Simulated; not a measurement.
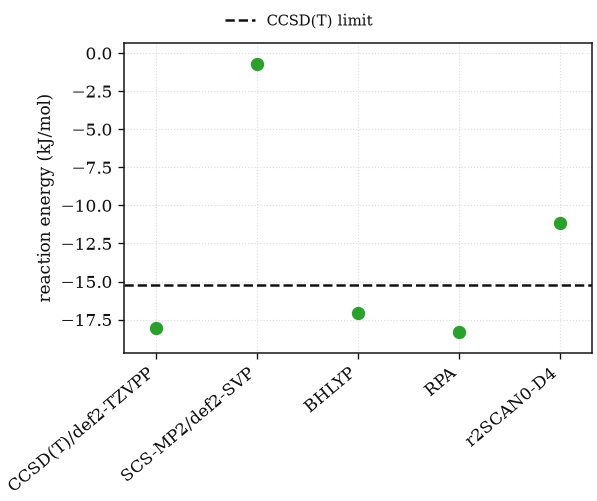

Electronic reaction energy of CH₄ClISi (C[SiH](Cl)I) + CH₅N (CN) → CH₆ClNSi (C[SiH](N)Cl) + CH₃I (CI) (SMILES in brackets) at several levels (functionals in def2-TZVPP unless a basis is named), isolated molecules at PBE0-D4 triple-zeta geometries, minima by their frequencies, no zero-point or thermal terms. The line is frozen-core CCSD(T) at the basis limit (MP2 extrapolated from triple and quadruple zeta, plus CCSD(T) less MP2 in a smaller set). RPA holds a correlation term that converges slowly with the basis, so part of the distance to the limit is basis error. No dispersion term is added to BHLYP. The distance of CCSD(T)/def2-TZVPP and SCS-MP2/def2-SVP to the limit includes basis error. Core potentials past Kr.

Question: Which level comes closest to the line (CCSD(T) limit), and which misses most?

Answer: Closest BHLYP (−17.1 kJ/mol), against −15.2 kJ/mol; farthest SCS-MP2/def2-SVP (−0.7 kJ/mol).

Question: What range do the values span, the line included?

Answer: From −18.3 kJ/mol (RPA) to −0.7 kJ/mol (SCS-MP2/def2-SVP).

Note: outer-core shells are correlated without core-valence functions, which makes the correlated values less sure; spin-orbit coupling is left out, and with I it can shift these values.
